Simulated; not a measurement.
```
Ni Se F
1.0
     3.39345    0.00000    0.00000
    -1.69673    2.93882    0.00000
     0.00000    0.00000   18.25426
Ni Se F
1 2 1
Cartesian
  0.0000 0.0000 5.3772
  0.0000 1.9592 6.7543
  0.0000 1.9592 4.0001
  2.8279 0.0000 8.2433
```

Not relaxed (largest force 1.0 eV/Å); the program warned that a starting moment wasn't kept; spin-polarised, but the moments vanished.

Theory: DFT PBE+D3(BJ), scalar-relativistic, plane waves, PAW.

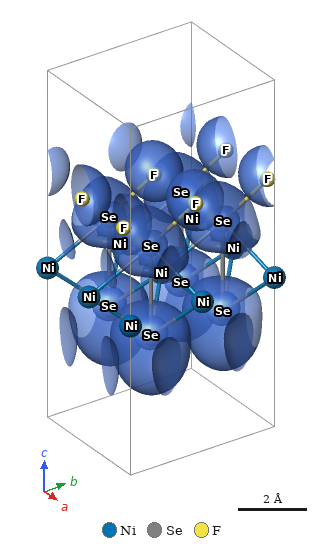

NiSe2F (slab). Isosurface of the electron localisation function at 0.6 (blue), seen slightly off an axis. Core shells and regions of very low density are left out. Sticks mark near contacts.

Core electrons are frozen (PAW), and the valence fields are smoothed inside the atomic spheres.

### What do the ELF domains correspond to?

At this value the surface marks out one region wrapped around F (its valence shell) and two regions wrapped around Se (the valence shell of each), counted in one cell of 4 atoms. Counts are for one cell; the picture repeats the cell along the surface. Along the contacts the grid gives the following. Se–F (2.11 Å): the ELF peaks at about 0.75 in the valence shell of F, 0.6 Å from its nucleus, and drops to about 0.35 between the two atoms. Ni–Se (2.39 Å): the ELF is about 0.50 at the midpoint.

### Metal or insulator at this level of theory?

It is gapless in this calculation (a metal or semimetal).

Timing: the PBE+D3(BJ) relaxation behind this (4 atoms in its input) took 99 s of wall time on one thread of AMD EPYC 9R45 (Zen 5), with a peak memory of 0.76 GiB. The command was `dft run input.yaml --threads 1 --pin off --max-ram 3072MiB --backend cpu --events-out ev --progress --plain --runs-dir out`. The host was shared, so the time is rough. The program was a development build.
